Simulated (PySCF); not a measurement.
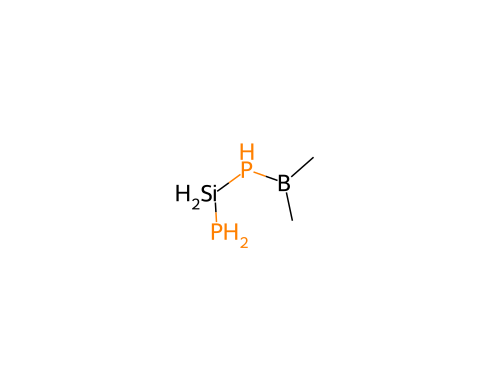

Figure drawn from computed geometries.

Question: Give its SMILES.

Answer: CB(C)P[SiH2]P

Question: What is the molecular formula?

Answer: C2H11BP2Si.

Question: An optimisation with PBE0-D3(BJ)/def2-SVP gave a structure of which point group?

Answer: C1. Other conformers may differ.

The PBE0-D3(BJ)/def2-SVP geometry optimisation behind this (17 atoms in its input) needed 78 s of wall time on one thread of Arm Neoverse V2, with a peak memory of 0.59 GiB. The host was shared with other jobs.
